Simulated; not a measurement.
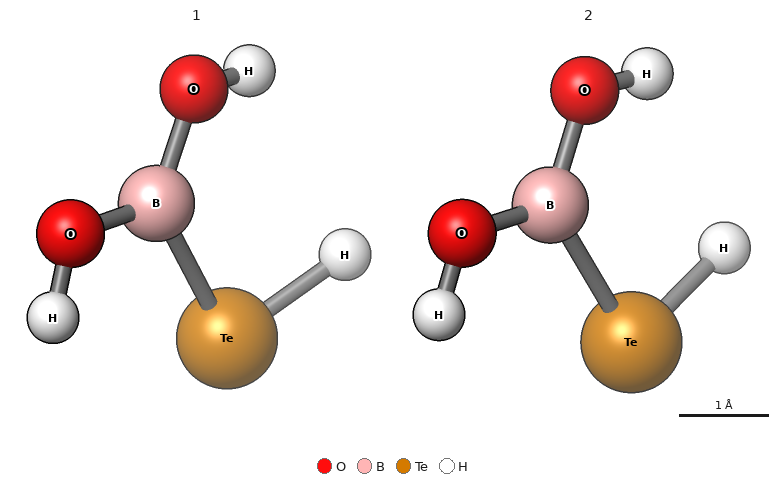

Two geometries of BH3TeO2, drawn at one scale. One is the start of a relaxation, the other its converged end. Style: ball-and-stick. Shown from a free direction.

Computed with an electronic-structure code, RKS PBE0-D4/def2-TZVP. Set-up: force threshold 0.005 eV/Å; at most 150 steps.

Which geometry has the lower energy?

Answer. Structure 2 is the relaxed one. The start comes from PBE-D4/def2-SVP. The largest move after the best rigid fit is that of an H atom, 0.22 Å. By element the largest moves are H 0.22 Å, Te 0.22 Å, O 0.03 Å, B 0.03 Å. Some distances before and after: B–Te 2.235 → 2.206 Å, H–Te 1.682 → 1.657 Å, H–O 0.971 → 0.957 Å, B–O 1.364 → 1.354 Å. The energy falls by 2.55 kJ/mol in 12 accepted moves (16 points after the start). The largest force component goes from 0.63 to 0.0035 eV/Å. The line search rejected the trial steps at points 5, 8, 10, 13 of the run, counted from 0. The forces were under the threshold at step 11 (counted from 0), but the run went on from there.

The PBE0-D4/def2-TZVP relaxation behind this (7 atoms in its input) took 52 s of wall time on 2 threads (processor not recorded). The program was a development build.
